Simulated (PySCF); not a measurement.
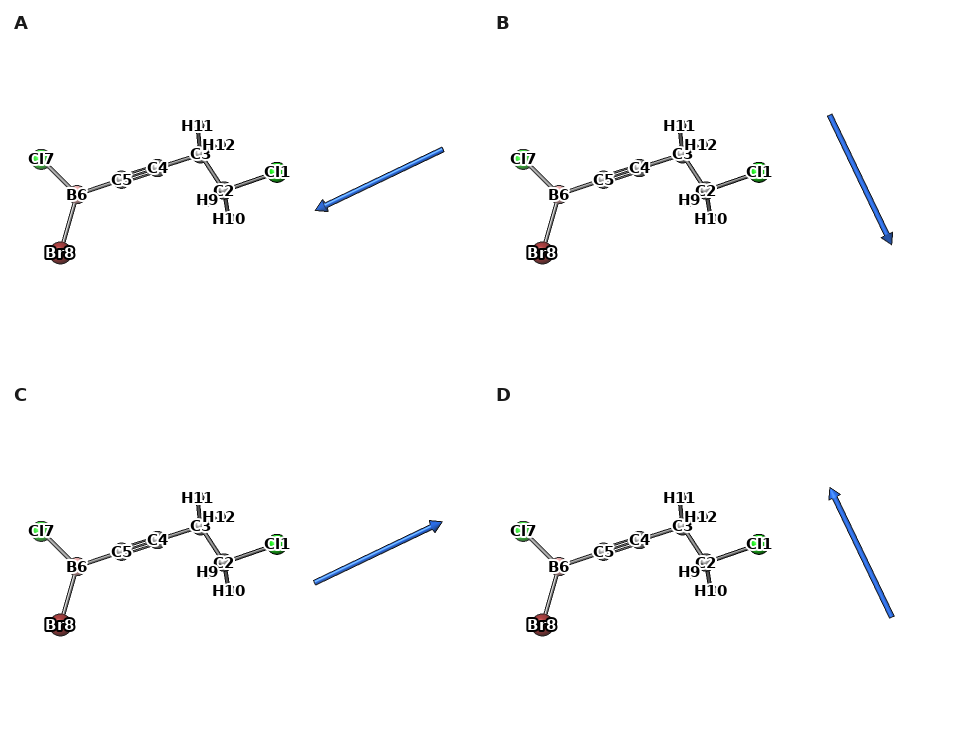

The same molecule four times, each with an arrow. The geometry was computed by an optimisation with GFN2-xTB. No frequency run is at hand to confirm it as a minimum. Level of theory: ωB97X-D/def2-SVPD, gas phase (PySCF 2.14.0).

### Which arrow points along the dipole moment, from the negative to the positive end?

C. The dipole moment is 0.65 D; it points from the side of Br8 to the side of Cl1 (the outermost atoms at the two ends).

The geometry is semi-empirical. Around B, Br such bond lengths and angles can be off by a tenth of an ångström or more and by several degrees, and values that hang on the shape move with them.

The TDDFT wB97X-D/def2-SVPD run behind this (12 atoms in its input) needed 1.9 min (wall time) on one thread of Arm Neoverse N1, with a peak memory of 0.98 GiB. The host was shared, so the time is rough.
